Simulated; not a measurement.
A series of calculations on C₂H₇FSi₂

## 1. Relaxation

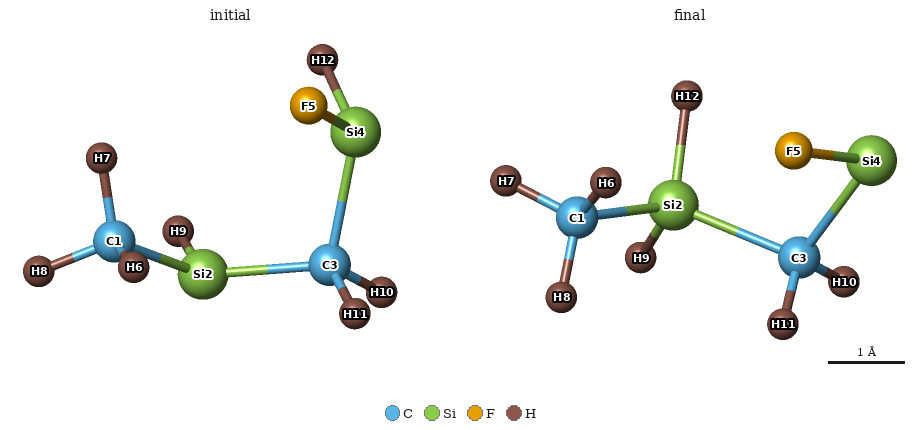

The structure of C2H7FSi2 before (left) and after (right) a relaxation, at one scale.

Style: ball-and-stick. Shown at a tilt.

The run was meant to prepare an end point of a later path (inversion) calculation, from a guessed geometry; whether the relaxed structure still is that end point isn't judged here.

The calculation used RKS PBE0/def2-SVP.

Input file:
```yaml
crystal:
  periodic: [false, false, false]
  atoms:
    - { symbol: C, position_ang: [-1.6007, 0.4992, -0.3826] }
    - { symbol: Si, position_ang: [-0.5576, -0.9478, -0.2399] }
    - { symbol: C, position_ang: [0.7744, -0.8678, 0.8638] }
    - { symbol: Si, position_ang: [1.9044, 0.4334, 0.2534] }
    - { symbol: F, position_ang: [1.2201, 1.8628, 0.5774] }
    - { symbol: H, position_ang: [-1.8345, 1.0192, 0.5803] }
    - { symbol: H, position_ang: [-1.1803, 1.3056, -1.0429] }
    - { symbol: H, position_ang: [-2.5799, 0.2843, -0.8271] }
    - { symbol: H, position_ang: [-0.2011, -1.4989, -1.5233] }
    - { symbol: H, position_ang: [1.3386, -1.8209, 0.9795] }
    - { symbol: H, position_ang: [0.4898, -0.6903, 1.9323] }
    - { symbol: H, position_ang: [2.3039, 0.3662, -1.1369] }
basis:
  gaussian: { orbitals: def2-SVP }
hamiltonian:
  xc: pbe0
relax:
  f_tol: 0.015
  max_steps: 40
```

Run as
```bash
dft run input.yaml --threads 2 --pin off --max-ram 3072MiB --backend cpu --events-out ev --progress --plain --runs-dir out
```

**Describe what moved and what it gained.**

H12 moves most after the best rigid fit: 1.38 Å. By element the largest moves are H 1.38 Å, Si 1.07 Å, F 0.85 Å, C 0.33 Å. Among the contacts that change: Si4–H12 1.448 → 3.226 Å, Si2–H12 3.274 → 1.503 Å, Si2–C3 1.732 → 1.900 Å, C1–Si2 1.789 → 1.875 Å. New bonds form, among them: Si2–H12 (3.27 → 1.50 Å). Bonds break, among them: Si4–H12 (1.45 → 3.23 Å). Bond angles that change, for instance: C3–Si4–F5 107.5° → 98.2°, H10–C3–H11 99.5° → 108.6°, Si2–C3–H11 114.8° → 106.9°. After 27 accepted moves (29 points after the start) the energy has fallen by 182.4 kJ/mol. Largest force component: 3.9 eV/Å at the start, 0.01 eV/Å at the end. The line search rejected the trial steps at points 12, 21 of the run, counted from 0. Cost: 73 s on 2 threads of Intel(R) Xeon(R) Platinum 8488C (Sapphire Rapids), on a shared host, peak memory 0.28 GiB.

## 2. Relaxation

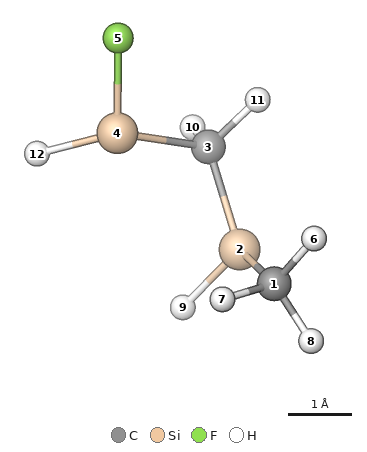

Starting structure of C$_{2}$H$_{7}$FSi$_{2}$. The picture is a ball-and-stick view, seen from a free direction.

The run was meant to prepare an end point of a later path (inversion) calculation, from a guessed geometry; whether the relaxed structure still is that end point isn't judged here.

Method: RKS PBE0/def2-SVP.

Input file:
```yaml
crystal:
  periodic: [false, false, false]
  atoms:
    - { symbol: C, position_ang: [-1.6007, 0.4992, -0.3826] }
    - { symbol: Si, position_ang: [-0.5576, -0.9478, -0.2399] }
    - { symbol: C, position_ang: [0.7744, -0.8678, 0.8638] }
    - { symbol: Si, position_ang: [1.9044, 0.4334, 0.2534] }
    - { symbol: F, position_ang: [2.6259, 1.09422, 1.54149] }
    - { symbol: H, position_ang: [-1.8345, 1.0192, 0.5803] }
    - { symbol: H, position_ang: [-1.1803, 1.3056, -1.0429] }
    - { symbol: H, position_ang: [-2.5799, 0.2843, -0.8271] }
    - { symbol: H, position_ang: [-0.2011, -1.4989, -1.5233] }
    - { symbol: H, position_ang: [1.3386, -1.8209, 0.9795] }
    - { symbol: H, position_ang: [0.4898, -0.6903, 1.9323] }
    - { symbol: H, position_ang: [2.88859, 0.04654, -0.73592] }
basis:
  gaussian: { orbitals: def2-SVP }
hamiltonian:
  xc: pbe0
relax:
  f_tol: 0.015
  max_steps: 40
```

Run as
```bash
dft run input.yaml --threads 2 --pin off --max-ram 3072MiB --backend cpu --events-out ev --progress --plain --runs-dir out
```

Q: Where does the relaxation end?

A: The atom that moves furthest after the best rigid fit is Si2 (0.87 Å). Largest moves by element: Si 0.87 Å, H 0.77 Å, F 0.71 Å, C 0.24 Å. Among the contacts that change: Si2–Si4 2.866 → 2.253 Å, Si2–C3 1.732 → 1.929 Å, C1–Si2 1.789 → 1.875 Å, C3–Si4 1.828 → 1.880 Å. Bond angles that change, for instance: Si2–C3–Si4 107.2° → 72.5°, Si4–C3–H10 109.3° → 120.5°, H10–C3–H11 99.5° → 110.7°. Over 14 geometry steps the energy falls by 293.8 kJ/mol. The largest force component goes from 4.1 to 0.011 eV/Å. The run took 35 s on 2 threads of Intel(R) Xeon(R) Platinum 8488C (Sapphire Rapids), on a shared host, peak memory 0.27 GiB.

History of the run:

```
step  E − E(0), kJ/mol  largest force component, eV/Å
   0              0.00                         4.1442
   1           -118.06                         2.3402
   2           -201.94                         1.6764
   3           -245.51                         1.3299
   4           -272.01                         1.0963
   5           -285.70                         0.8013
   6           -291.46                         0.2688
   7           -292.87                         0.1133
   8           -293.35                         0.1665
   9           -293.57                         0.0388
  10           -293.64                         0.0509
  11           -293.72                         0.0253
  12           -293.73                         0.0232
  13           -293.75                         0.0163
  14           -293.76                         0.0109
```

Final geometry:

```xyz
12

C    -1.6202    0.6181   -0.3345
Si   -0.0438   -0.3587   -0.6118
C     0.8001   -1.0891    0.9612
Si    1.9718    0.1881    0.2332
F     2.2157    1.5198    1.1445
H    -1.5090    1.2890    0.5299
H    -1.8566    1.2332   -1.2158
H    -2.4674   -0.0595   -0.1454
H    -0.1023   -1.2851   -1.7809
H     1.0893   -2.1482    1.0084
H     0.3021   -0.7799    1.8939
H     3.2879   -0.2709   -0.2836
```

After the run, drawn alike:

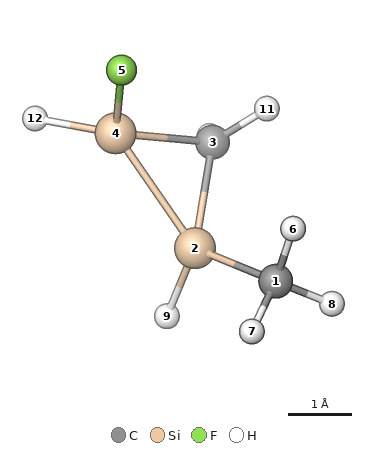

## 3. Path

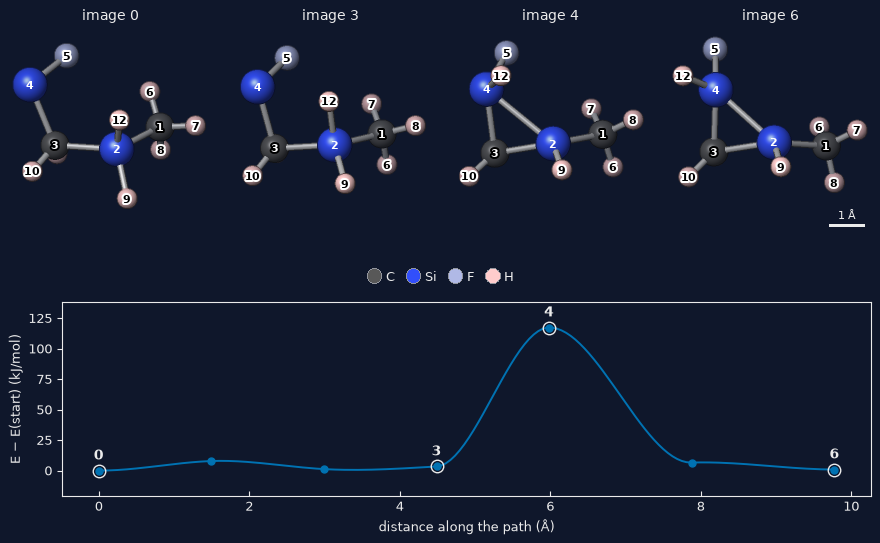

NEB run on C₂H₇FSi₂. Images are numbered from 0 (start) to 6 (end). The picture is a ball-and-stick view, seen at a tilt.

These are results of an electronic-structure code, RKS PBE0/def2-SVP, not measurements. Set-up: 5 movable images; climbing image; force threshold 0.05 eV/Å; iteration limit 60; starting path through a guess of the saddle point.

### What happens along the path, and what is the barrier?

The path has more than one stage, and so few images may leave a stage unresolved. Breaking: H–Si (1.50 → 3.35 Å). Forming: H–Si (3.23 → 1.49 Å). The energy climbs by 117.3 kJ/mol to image 4 and then falls by 116.5 kJ/mol, so the end point sits at +0.9 kJ/mol. The band converged in 22 iterations. The largest component of the band force went from 5.8 to 0.049 eV/Å. The climbing image converged on the top of the path. Its vibrational analysis gives one imaginary mode (652i cm⁻¹), as a transition state must have.

Cost: 4.4 min on 2 threads of Intel(R) Xeon(R) Platinum 8488C (Sapphire Rapids), with other jobs on the host, peak memory 0.28 GiB.
